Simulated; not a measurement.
Molecular dynamics, with input and output: CH$_{9}$OPSi$_{2}$ (part 1 of 3)

The run: molecular dynamics of CH$_{9}$OPSi$_{2}$, SMILES C[SiH](P)[SiH2]O. Method and program: RKS PBE-D4/STO-3G.

It belongs to a series of runs on one base structure; here: dynamics from the last frame of an earlier run.

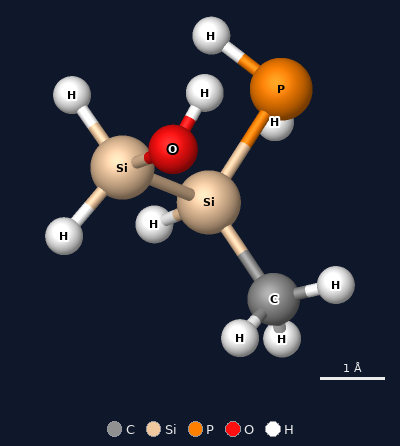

**Figure 1.** The starting structure (ball-and-stick view, seen at a tilt).

Key numbers:

| quantity | value |
| --- | --- |
| outcome | finished |
| mean temperature over the second half | 260 K |
| trajectory | 103 steps, 51.5 fs |
| ensemble | nve |
| temperature in the input | 300.0 K |
| time step | 0.5 fs |
| potential energy (last step) | −27929.1139 eV |
| mean-field energy (last step) | −27928.7554 eV |
| largest force (length of the vector) (last step) | 2.939 eV/Å |
| hardware | 1 thread of Intel Xeon @ 2.50GHz (Skylake/Cascade Lake), 12 GiB of memory available, shared host |
| wall time | 9.5 min |
| peak memory | 0.12 GiB |

Notes:

So short a trajectory is not equilibrated.

Input file:
```yaml
crystal:
  periodic: [false, false, false]
  atoms:
    - { symbol: C, position_ang: [-1.784784, 0.869777, -0.323375] }
    - { symbol: Si, position_ang: [-0.377513, -0.369352, -0.31121] }
    - { symbol: P, position_ang: [-0.396754, -1.816568, 1.386711] }
    - { symbol: Si, position_ang: [1.680795, 0.595352, -0.488289] }
    - { symbol: O, position_ang: [2.078372, 1.767575, 0.760163] }
    - { symbol: H, position_ang: [-2.671056, 0.510348, -0.859368] }
    - { symbol: H, position_ang: [-2.066627, 1.218573, 0.693761] }
    - { symbol: H, position_ang: [-1.437982, 1.772843, -0.853009] }
    - { symbol: H, position_ang: [-0.524585, -1.098091, -1.48269] }
    - { symbol: H, position_ang: [0.733108, -2.552879, 0.98915] }
    - { symbol: H, position_ang: [-1.267732, -2.577305, 0.612357] }
    - { symbol: H, position_ang: [2.677124, -0.461348, -0.548928] }
    - { symbol: H, position_ang: [1.772434, 1.33626, -1.733661] }
    - { symbol: H, position_ang: [2.184878, 1.156335, 1.598458] }
basis:
  gaussian: { orbitals: STO-3G }
hamiltonian:
  xc: pbe
  dispersion: d4
md:
  timestep: 0.5
  n_steps: 103
  ensemble: nve
  temperature: 300.0
  initial_velocities: maxwell_boltzmann
  seed: 309934
```

Launch command:
```bash
dft run input.yaml --threads 1 --pin off --max-ram 2048MiB --backend cpu --events-out ev --progress --plain --runs-dir out
```

Output:
```
Engine: dft, x86_64-unknown-linux-gnu
Functional definition: PBE
  parameter kappa = 0.804
  parameter beta = 0.06672455060314922
  exchange = pbe_x(kappa = kappa, mu = beta*pi^2/3)
  correlation = pbe_c(beta = beta)
615 factors; integrals over basis functions are off by at most 1.2e-5 eV
mean field evaluation 1: about -27926.1673 eV, gradient 2.8e1 eV
mean field evaluation 2: about -27918.2022 eV, gradient 6.1e1 eV
mean field evaluation 4: about -27928.8836 eV, gradient 3.0e0 eV
mean field evaluation 8: about -27928.8300 eV, gradient 4.4e-2 eV
mean field -27928.82996831 eV, -1026.3655704946 hartree, gradient 2.7e-5 eV, S^2 0.000000; 0 other end points of the search recorded, 0 dependent functions left out
the calculation of the forces begins
reference -27928.82999548 eV, -1026.3655714930 hartree; 33, 33 occupied and 13, 13 virtual orbitals, 615 factors
md step     0: t =     0.00 fs  T =   300.0 K  F+E_penalty+E_count = -27929.18954214 eV  E_kin = 0.465336 eV  conserved = -27928.72420615 eV  (23 SCF iters)
these checks for a lower state are left out or cut short: starts, cluster_reference, orbital_swaps, neighbouring_geometries, increment
615 factors; integrals over basis functions are off by at most 1.2e-5 eV
mean field evaluation 16: about -27928.9081 eV, gradient 5.2e-1 eV
mean field -27928.82767410 eV, -1026.3654861839 hartree, gradient 1.5e-5 eV, S^2 0.000000; 0 other end points of the search recorded, 0 dependent functions left out
the calculation of the forces begins
reference -27928.82770127 eV, -1026.3654871823 hartree; 33, 33 occupied and 13, 13 virtual orbitals, 615 factors
md step     1: t =     0.50 fs  T =   298.8 K  F+E_penalty+E_count = -27929.18745282 eV  E_kin = 0.463517 eV  conserved = -27928.72393602 eV  (26 SCF iters, 3 dispersion substeps)
[... from here on the SCF iterations and repeated set-up lines of each step are left out, up to the last step ...]
md step     2: t =     1.00 fs  T =   299.4 K  F+E_penalty+E_count = -27929.18820297 eV  E_kin = 0.464406 eV  conserved = -27928.72379706 eV  (26 SCF iters, 3 dispersion substeps)
md step     3: t =     1.50 fs  T =   303.1 K  F+E_penalty+E_count = -27929.19397839 eV  E_kin = 0.470137 eV  conserved = -27928.72384115 eV  (26 SCF iters, 3 dispersion substeps)
md step     4: t =     2.00 fs  T =   309.5 K  F+E_penalty+E_count = -27929.20408806 eV  E_kin = 0.480043 eV  conserved = -27928.72404522 eV  (26 SCF iters, 3 dispersion substeps)
md step     5: t =     2.50 fs  T =   316.5 K  F+E_penalty+E_count = -27929.21529427 eV  E_kin = 0.490966 eV  conserved = -27928.72432858 eV  (26 SCF iters, 3 dispersion substeps)
md step     6: t =     3.00 fs  T =   321.4 K  F+E_penalty+E_count = -27929.22304110 eV  E_kin = 0.498453 eV  conserved = -27928.72458787 eV  (26 SCF iters, 3 dispersion substeps)
md step     7: t =     3.50 fs  T =   321.3 K  F+E_penalty+E_count = -27929.22307415 eV  E_kin = 0.498344 eV  conserved = -27928.72473047 eV  (26 SCF iters, 3 dispersion substeps)
md step     8: t =     4.00 fs  T =   314.7 K  F+E_penalty+E_count = -27929.21291521 eV  E_kin = 0.488213 eV  conserved = -27928.72470245 eV  (26 SCF iters, 3 dispersion substeps)
md step     9: t =     4.50 fs  T =   301.9 K  F+E_penalty+E_count = -27929.19275077 eV  E_kin = 0.468248 eV  conserved = -27928.72450278 eV  (26 SCF iters, 3 dispersion substeps)
md step    10: t =     5.00 fs  T =   284.5 K  F+E_penalty+E_count = -27929.16548967 eV  E_kin = 0.441308 eV  conserved = -27928.72418120 eV  (26 SCF iters, 3 dispersion substeps)
md step    11: t =     5.50 fs  T =   265.7 K  F+E_penalty+E_count = -27929.13600763 eV  E_kin = 0.412186 eV  conserved = -27928.72382156 eV  (26 SCF iters, 3 dispersion substeps)
md step    12: t =     6.00 fs  T =   249.1 K  F+E_penalty+E_count = -27929.10984722 eV  E_kin = 0.386334 eV  conserved = -27928.72351343 eV  (26 SCF iters, 3 dispersion substeps)
md step    13: t =     6.50 fs  T =   237.6 K  F+E_penalty+E_count = -27929.09179942 eV  E_kin = 0.368472 eV  conserved = -27928.72332733 eV  (20 SCF iters, 3 dispersion substeps)
md step    14: t =     7.00 fs  T =   233.0 K  F+E_penalty+E_count = -27929.08477216 eV  E_kin = 0.361474 eV  conserved = -27928.72329822 eV  (20 SCF iters, 3 dispersion substeps)
md step    15: t =     7.50 fs  T =   235.8 K  F+E_penalty+E_count = -27929.08921126 eV  E_kin = 0.365788 eV  conserved = -27928.72342312 eV  (20 SCF iters, 3 dispersion substeps)
md step    16: t =     8.00 fs  T =   244.6 K  F+E_penalty+E_count = -27929.10312918 eV  E_kin = 0.379461 eV  conserved = -27928.72366773 eV  (26 SCF iters, 3 dispersion substeps)
md step    17: t =     8.50 fs  T =   257.0 K  F+E_penalty+E_count = -27929.12263314 eV  E_kin = 0.398653 eV  conserved = -27928.72398042 eV  (26 SCF iters, 3 dispersion substeps)
md step    18: t =     9.00 fs  T =   269.8 K  F+E_penalty+E_count = -27929.14275452 eV  E_kin = 0.418452 eV  conserved = -27928.72430265 eV  (24 SCF iters, 3 dispersion substeps)
md step    19: t =     9.50 fs  T =   279.7 K  F+E_penalty+E_count = -27929.15839597 eV  E_kin = 0.433818 eV  conserved = -27928.72457809 eV  (26 SCF iters, 3 dispersion substeps)
md step    20: t =    10.00 fs  T =   284.0 K  F+E_penalty+E_count = -27929.16525017 eV  E_kin = 0.440491 eV  conserved = -27928.72475891 eV  (26 SCF iters, 3 dispersion substeps)
md step    21: t =    10.50 fs  T =   280.9 K  F+E_penalty+E_count = -27929.16057733 eV  E_kin = 0.435766 eV  conserved = -27928.72481098 eV  (26 SCF iters, 3 dispersion substeps)
md step    22: t =    11.00 fs  T =   270.1 K  F+E_penalty+E_count = -27929.14373895 eV  E_kin = 0.419017 eV  conserved = -27928.72472156 eV  (26 SCF iters, 3 dispersion substeps)
md step    23: t =    11.50 fs  T =   252.6 K  F+E_penalty+E_count = -27929.11637970 eV  E_kin = 0.391876 eV  conserved = -27928.72450350 eV  (26 SCF iters, 3 dispersion substeps)
md step    24: t =    12.00 fs  T =   230.8 K  F+E_penalty+E_count = -27929.08218643 eV  E_kin = 0.357989 eV  conserved = -27928.72419709 eV  (26 SCF iters, 3 dispersion substeps)
md step    25: t =    12.50 fs  T =   207.8 K  F+E_penalty+E_count = -27929.04621532 eV  E_kin = 0.322350 eV  conserved = -27928.72386498 eV  (26 SCF iters, 3 dispersion substeps)
md step    26: t =    13.00 fs  T =   187.1 K  F+E_penalty+E_count = -27929.01387275 eV  E_kin = 0.290291 eV  conserved = -27928.72358144 eV  (26 SCF iters, 3 dispersion substeps)
md step    27: t =    13.50 fs  T =   171.7 K  F+E_penalty+E_count = -27928.98974012 eV  E_kin = 0.266328 eV  conserved = -27928.72341237 eV  (26 SCF iters, 3 dispersion substeps)
md step    28: t =    14.00 fs  T =   163.2 K  F+E_penalty+E_count = -27928.97655585 eV  E_kin = 0.253165 eV  conserved = -27928.72339078 eV  (26 SCF iters, 3 dispersion substeps)
md step    29: t =    14.50 fs  T =   162.0 K  F+E_penalty+E_count = -27928.97471401 eV  E_kin = 0.251212 eV  conserved = -27928.72350211 eV  (26 SCF iters, 3 dispersion substeps)
md step    30: t =    15.00 fs  T =   166.8 K  F+E_penalty+E_count = -27928.98248200 eV  E_kin = 0.258788 eV  conserved = -27928.72369369 eV  (26 SCF iters, 3 dispersion substeps)
md step    31: t =    15.50 fs  T =   175.9 K  F+E_penalty+E_count = -27928.99679533 eV  E_kin = 0.272893 eV  conserved = -27928.72390187 eV  (26 SCF iters, 3 dispersion substeps)
md step    32: t =    16.00 fs  T =   187.1 K  F+E_penalty+E_count = -27929.01422253 eV  E_kin = 0.290142 eV  conserved = -27928.72408039 eV  (26 SCF iters, 3 dispersion substeps)
md step    33: t =    16.50 fs  T =   198.2 K  F+E_penalty+E_count = -27929.03170958 eV  E_kin = 0.307502 eV  conserved = -27928.72420748 eV  (26 SCF iters, 3 dispersion substeps)
md step    34: t =    17.00 fs  T =   208.0 K  F+E_penalty+E_count = -27929.04697977 eV  E_kin = 0.322703 eV  conserved = -27928.72427648 eV  (26 SCF iters, 3 dispersion substeps)
md step    35: t =    17.50 fs  T =   215.6 K  F+E_penalty+E_count = -27929.05868642 eV  E_kin = 0.334399 eV  conserved = -27928.72428750 eV  (26 SCF iters, 3 dispersion substeps)
md step    36: t =    18.00 fs  T =   220.6 K  F+E_penalty+E_count = -27929.06644306 eV  E_kin = 0.342198 eV  conserved = -27928.72424531 eV  (26 SCF iters, 3 dispersion substeps)
md step    37: t =    18.50 fs  T =   223.5 K  F+E_penalty+E_count = -27929.07077868 eV  E_kin = 0.346621 eV  conserved = -27928.72415763 eV  (24 SCF iters, 3 dispersion substeps)
md step    38: t =    19.00 fs  T =   225.0 K  F+E_penalty+E_count = -27929.07302164 eV  E_kin = 0.348986 eV  conserved = -27928.72403588 eV  (26 SCF iters, 3 dispersion substeps)
md step    39: t =    19.50 fs  T =   226.4 K  F+E_penalty+E_count = -27929.07510530 eV  E_kin = 0.351210 eV  conserved = -27928.72389518 eV  (26 SCF iters, 3 dispersion substeps)
md step    40: t =    20.00 fs  T =   229.2 K  F+E_penalty+E_count = -27929.07929878 eV  E_kin = 0.355543 eV  conserved = -27928.72375573 eV  (26 SCF iters, 3 dispersion substeps)
md step    41: t =    20.50 fs  T =   234.8 K  F+E_penalty+E_count = -27929.08785097 eV  E_kin = 0.364206 eV  conserved = -27928.72364522 eV  (26 SCF iters, 3 dispersion substeps)
md step    42: t =    21.00 fs  T =   244.3 K  F+E_penalty+E_count = -27929.10252502 eV  E_kin = 0.378927 eV  conserved = -27928.72359852 eV  (26 SCF iters, 3 dispersion substeps)
md step    43: t =    21.50 fs  T =   258.1 K  F+E_penalty+E_count = -27929.12404289 eV  E_kin = 0.400394 eV  conserved = -27928.72364918 eV  (26 SCF iters, 3 dispersion substeps)
md step    44: t =    22.00 fs  T =   275.8 K  F+E_penalty+E_count = -27929.15157094 eV  E_kin = 0.427757 eV  conserved = -27928.72381419 eV  (26 SCF iters, 3 dispersion substeps)
md step    45: t =    22.50 fs  T =   295.5 K  F+E_penalty+E_count = -27929.18248318 eV  E_kin = 0.458404 eV  conserved = -27928.72407894 eV  (26 SCF iters, 3 dispersion substeps)
md step    46: t =    23.00 fs  T =   314.8 K  F+E_penalty+E_count = -27929.21263678 eV  E_kin = 0.488247 eV  conserved = -27928.72438992 eV  (26 SCF iters, 3 dispersion substeps)
md step    47: t =    23.50 fs  T =   330.5 K  F+E_penalty+E_count = -27929.23724305 eV  E_kin = 0.512579 eV  conserved = -27928.72466452 eV  (26 SCF iters, 3 dispersion substeps)
md step    48: t =    24.00 fs  T =   340.0 K  F+E_penalty+E_count = -27929.25216571 eV  E_kin = 0.527349 eV  conserved = -27928.72481679 eV  (26 SCF iters, 3 dispersion substeps)
md step    49: t =    24.50 fs  T =   342.0 K  F+E_penalty+E_count = -27929.25525527 eV  E_kin = 0.530469 eV  conserved = -27928.72478619 eV  (26 SCF iters, 3 dispersion substeps)
md step    50: t =    25.00 fs  T =   337.0 K  F+E_penalty+E_count = -27929.24724923 eV  E_kin = 0.522683 eV  conserved = -27928.72456593 eV  (26 SCF iters, 3 dispersion substeps)
md step    51: t =    25.50 fs  T =   327.3 K  F+E_penalty+E_count = -27929.23182428 eV  E_kin = 0.507609 eV  conserved = -27928.72421514 eV  (26 SCF iters, 3 dispersion substeps)
md step    52: t =    26.00 fs  T =   316.4 K  F+E_penalty+E_count = -27929.21462134 eV  E_kin = 0.490772 eV  conserved = -27928.72384915 eV  (26 SCF iters, 3 dispersion substeps)
md step    53: t =    26.50 fs  T =   308.1 K  F+E_penalty+E_count = -27929.20143059 eV  E_kin = 0.477830 eV  conserved = -27928.72360090 eV  (26 SCF iters, 3 dispersion substeps)
md step    54: t =    27.00 fs  T =   304.7 K  F+E_penalty+E_count = -27929.19614760 eV  E_kin = 0.472584 eV  conserved = -27928.72356404 eV  (26 SCF iters, 3 dispersion substeps)
md step    55: t =    27.50 fs  T =   306.6 K  F+E_penalty+E_count = -27929.19935187 eV  E_kin = 0.475604 eV  conserved = -27928.72374812 eV  (26 SCF iters, 3 dispersion substeps)
md step    56: t =    28.00 fs  T =   312.1 K  F+E_penalty+E_count = -27929.20816313 eV  E_kin = 0.484088 eV  conserved = -27928.72407502 eV  (24 SCF iters, 3 dispersion substeps)
md step    57: t =    28.50 fs  T =   317.8 K  F+E_penalty+E_count = -27929.21742446 eV  E_kin = 0.493005 eV  conserved = -27928.72441952 eV  (26 SCF iters, 3 dispersion substeps)
md step    58: t =    29.00 fs  T =   320.4 K  F+E_penalty+E_count = -27929.22161597 eV  E_kin = 0.496950 eV  conserved = -27928.72466558 eV  (26 SCF iters, 3 dispersion substeps)
md step    59: t =    29.50 fs  T =   317.1 K  F+E_penalty+E_count = -27929.21665406 eV  E_kin = 0.491907 eV  conserved = -27928.72474735 eV  (26 SCF iters, 3 dispersion substeps)
md step    60: t =    30.00 fs  T =   307.1 K  F+E_penalty+E_count = -27929.20095452 eV  E_kin = 0.476296 eV  conserved = -27928.72465848 eV  (26 SCF iters, 3 dispersion substeps)
md step    61: t =    30.50 fs  T =   290.8 K  F+E_penalty+E_count = -27929.17558325 eV  E_kin = 0.451142 eV  conserved = -27928.72444114 eV  (26 SCF iters, 3 dispersion substeps)
md step    62: t =    31.00 fs  T =   270.4 K  F+E_penalty+E_count = -27929.14365275 eV  E_kin = 0.419490 eV  conserved = -27928.72416292 eV  (26 SCF iters, 3 dispersion substeps)
md step    63: t =    31.50 fs  T =   248.5 K  F+E_penalty+E_count = -27929.10929311 eV  E_kin = 0.385397 eV  conserved = -27928.72389576 eV  (26 SCF iters, 3 dispersion substeps)
md step    64: t =    32.00 fs  T =   227.5 K  F+E_penalty+E_count = -27929.07655920 eV  E_kin = 0.352869 eV  conserved = -27928.72368994 eV  (26 SCF iters, 3 dispersion substeps)
md step    65: t =    32.50 fs  T =   209.6 K  F+E_penalty+E_count = -27929.04864161 eV  E_kin = 0.325080 eV  conserved = -27928.72356118 eV  (26 SCF iters, 3 dispersion substeps)
md step    66: t =    33.00 fs  T =   196.1 K  F+E_penalty+E_count = -27929.02760922 eV  E_kin = 0.304120 eV  conserved = -27928.72348926 eV  (26 SCF iters, 3 dispersion substeps)
md step    67: t =    33.50 fs  T =   187.8 K  F+E_penalty+E_count = -27929.01468069 eV  E_kin = 0.291244 eV  conserved = -27928.72343700 eV  (26 SCF iters, 3 dispersion substeps)
md step    68: t =    34.00 fs  T =   185.3 K  F+E_penalty+E_count = -27929.01073521 eV  E_kin = 0.287348 eV  conserved = -27928.72338764 eV  (26 SCF iters, 3 dispersion substeps)
md step    69: t =    34.50 fs  T =   189.0 K  F+E_penalty+E_count = -27929.01658491 eV  E_kin = 0.293231 eV  conserved = -27928.72335368 eV  (26 SCF iters, 3 dispersion substeps)
md step    70: t =    35.00 fs  T =   199.4 K  F+E_penalty+E_count = -27929.03272907 eV  E_kin = 0.309343 eV  conserved = -27928.72338609 eV  (26 SCF iters, 3 dispersion substeps)
md step    71: t =    35.50 fs  T =   216.0 K  F+E_penalty+E_count = -27929.05859501 eV  E_kin = 0.335054 eV  conserved = -27928.72354099 eV  (26 SCF iters, 3 dispersion substeps)
md step    72: t =    36.00 fs  T =   237.2 K  F+E_penalty+E_count = -27929.09173534 eV  E_kin = 0.367899 eV  conserved = -27928.72383683 eV  (26 SCF iters, 3 dispersion substeps)
md step    73: t =    36.50 fs  T =   260.0 K  F+E_penalty+E_count = -27929.12759467 eV  E_kin = 0.403366 eV  conserved = -27928.72422895 eV  (26 SCF iters, 3 dispersion substeps)
md step    74: t =    37.00 fs  T =   280.8 K  F+E_penalty+E_count = -27929.16022461 eV  E_kin = 0.435608 eV  conserved = -27928.72461672 eV  (26 SCF iters, 3 dispersion substeps)
md step    75: t =    37.50 fs  T =   295.9 K  F+E_penalty+E_count = -27929.18383533 eV  E_kin = 0.458955 eV  conserved = -27928.72487986 eV  (24 SCF iters, 3 dispersion substeps)
md step    76: t =    38.00 fs  T =   302.8 K  F+E_penalty+E_count = -27929.19462430 eV  E_kin = 0.469697 eV  conserved = -27928.72492687 eV  (26 SCF iters, 3 dispersion substeps)
md step    77: t =    38.50 fs  T =   301.3 K  F+E_penalty+E_count = -27929.19214223 eV  E_kin = 0.467405 eV  conserved = -27928.72473675 eV  (26 SCF iters, 3 dispersion substeps)
md step    78: t =    39.00 fs  T =   293.5 K  F+E_penalty+E_count = -27929.17957489 eV  E_kin = 0.455201 eV  conserved = -27928.72437420 eV  (26 SCF iters, 3 dispersion substeps)
md step    79: t =    39.50 fs  T =   282.8 K  F+E_penalty+E_count = -27929.16270478 eV  E_kin = 0.438732 eV  conserved = -27928.72397305 eV  (26 SCF iters, 3 dispersion substeps)
md step    80: t =    40.00 fs  T =   273.5 K  F+E_penalty+E_count = -27929.14784823 eV  E_kin = 0.424166 eV  conserved = -27928.72368231 eV  (26 SCF iters, 3 dispersion substeps)
md step    81: t =    40.50 fs  T =   268.2 K  F+E_penalty+E_count = -27929.13958486 eV  E_kin = 0.415985 eV  conserved = -27928.72359979 eV  (26 SCF iters, 3 dispersion substeps)
md step    82: t =    41.00 fs  T =   267.9 K  F+E_penalty+E_count = -27929.13925456 eV  E_kin = 0.415521 eV  conserved = -27928.72373332 eV  (26 SCF iters, 3 dispersion substeps)
md step    83: t =    41.50 fs  T =   271.3 K  F+E_penalty+E_count = -27929.14480951 eV  E_kin = 0.420801 eV  conserved = -27928.72400847 eV  (26 SCF iters, 3 dispersion substeps)
md step    84: t =    42.00 fs  T =   275.7 K  F+E_penalty+E_count = -27929.15192046 eV  E_kin = 0.427608 eV  conserved = -27928.72431273 eV  (26 SCF iters, 3 dispersion substeps)
md step    85: t =    42.50 fs  T =   278.0 K  F+E_penalty+E_count = -27929.15570895 eV  E_kin = 0.431169 eV  conserved = -27928.72454043 eV  (26 SCF iters, 3 dispersion substeps)
md step    86: t =    43.00 fs  T =   275.8 K  F+E_penalty+E_count = -27929.15241235 eV  E_kin = 0.427789 eV  conserved = -27928.72462293 eV  (26 SCF iters, 3 dispersion substeps)
md step    87: t =    43.50 fs  T =   268.2 K  F+E_penalty+E_count = -27929.14051213 eV  E_kin = 0.415976 eV  conserved = -27928.72453643 eV  (26 SCF iters, 3 dispersion substeps)
md step    88: t =    44.00 fs  T =   255.8 K  F+E_penalty+E_count = -27929.12113556 eV  E_kin = 0.396827 eV  conserved = -27928.72430875 eV  (26 SCF iters, 3 dispersion substeps)
md step    89: t =    44.50 fs  T =   240.9 K  F+E_penalty+E_count = -27929.09767022 eV  E_kin = 0.373664 eV  conserved = -27928.72400611 eV  (26 SCF iters, 3 dispersion substeps)
md step    90: t =    45.00 fs  T =   226.3 K  F+E_penalty+E_count = -27929.07472543 eV  E_kin = 0.351008 eV  conserved = -27928.72371782 eV  (26 SCF iters, 3 dispersion substeps)
md step    91: t =    45.50 fs  T =   214.8 K  F+E_penalty+E_count = -27929.05674790 eV  E_kin = 0.333227 eV  conserved = -27928.72352114 eV  (26 SCF iters, 3 dispersion substeps)
md step    92: t =    46.00 fs  T =   208.5 K  F+E_penalty+E_count = -27929.04681129 eV  E_kin = 0.323360 eV  conserved = -27928.72345093 eV  (26 SCF iters, 3 dispersion substeps)
md step    93: t =    46.50 fs  T =   207.9 K  F+E_penalty+E_count = -27929.04603942 eV  E_kin = 0.322546 eV  conserved = -27928.72349365 eV  (26 SCF iters, 3 dispersion substeps)
md step    94: t =    47.00 fs  T =   212.9 K  F+E_penalty+E_count = -27929.05377846 eV  E_kin = 0.330171 eV  conserved = -27928.72360713 eV  (24 SCF iters, 3 dispersion substeps)
md step    95: t =    47.50 fs  T =   222.1 K  F+E_penalty+E_count = -27929.06822218 eV  E_kin = 0.344473 eV  conserved = -27928.72374956 eV  (26 SCF iters, 3 dispersion substeps)
md step    96: t =    48.00 fs  T =   234.1 K  F+E_penalty+E_count = -27929.08703270 eV  E_kin = 0.363127 eV  conserved = -27928.72390535 eV  (26 SCF iters, 3 dispersion substeps)
md step    97: t =    48.50 fs  T =   247.3 K  F+E_penalty+E_count = -27929.10763455 eV  E_kin = 0.383558 eV  conserved = -27928.72407666 eV  (26 SCF iters, 3 dispersion substeps)
md step    98: t =    49.00 fs  T =   259.8 K  F+E_penalty+E_count = -27929.12722544 eV  E_kin = 0.402957 eV  conserved = -27928.72426842 eV  (26 SCF iters, 3 dispersion substeps)
md step    99: t =    49.50 fs  T =   269.7 K  F+E_penalty+E_count = -27929.14274812 eV  E_kin = 0.418276 eV  conserved = -27928.72447184 eV  (26 SCF iters, 3 dispersion substeps)
md step   100: t =    50.00 fs  T =   274.9 K  F+E_penalty+E_count = -27929.15108401 eV  E_kin = 0.426435 eV  conserved = -27928.72464876 eV  (26 SCF iters, 3 dispersion substeps)
```
